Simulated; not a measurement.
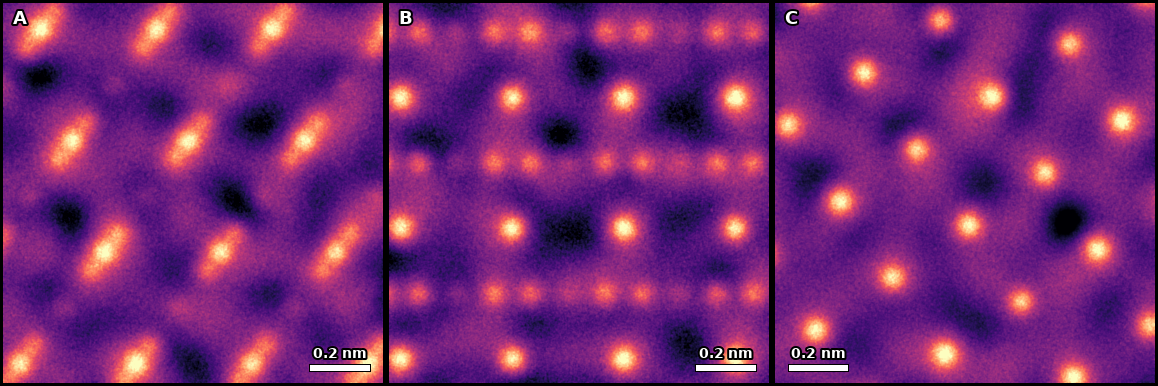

Three views of FrBr2F (P4/mmm, No. 123) along different zone axes. Simulated as the projected potential of neutral atoms (B = 0.5 Å²) blurred by a 0.50 Å probe, the thin-sample limit of integrated differential phase contrast. The display is stretched by a gamma of 0.65; percentages refer to the linear signal. Shot noise and the speckle of an amorphous layer were added. Model: the end point of a relaxation at fixed volume with DFT PBEsol, scalar-relativistic, plane waves, PAW; the starting structure was generated, so it need not be a known form of this composition.

```cif
data_structure
_symmetry_space_group_name_H-M 'P4/mmm'
_symmetry_Int_Tables_number 123
_cell_length_a 4.4782
_cell_length_b 4.4782
_cell_length_c 7.2641
_cell_angle_alpha 90.000
_cell_angle_beta 90.000
_cell_angle_gamma 90.000
_cell_volume 145.68
loop_
_atom_site_label
_atom_site_type_symbol
_atom_site_symmetry_multiplicity
_atom_site_Wyckoff_symbol
_atom_site_fract_x
_atom_site_fract_y
_atom_site_fract_z
_atom_site_occupancy
Br1 Br 2 h 0.50000 0.50000 0.33573 1
Fr1 Fr 1 a 0.00000 0.00000 0.00000 1
F1 F 1 c 0.50000 0.50000 0.00000 1
```

Q: Match the panels to the zone axes [001], [101] and [111].

A is [111]: projected cell 3.97 × 3.97 Å, 106°, plane group c2mm. B is [101]: projected cell 3.81 × 4.48 Å, 90°, plane group p2mm. C is [001]: projected cell 4.48 × 4.48 Å, 90°, plane group p4mm.

Cost: a run of the PBEsol fixed-volume relaxation behind this (4 atoms in its input) took 7.5 s (wall time) on 4 threads of Intel Xeon Platinum 8559C (Emerald Rapids), with a peak memory of 0.88 GiB. The command was `dft run input.yaml --threads 4 --pin off --max-ram 4096MiB --backend cpu --events-out ev --progress --plain --runs-dir out`. The host was shared with other jobs. The program was a development build.
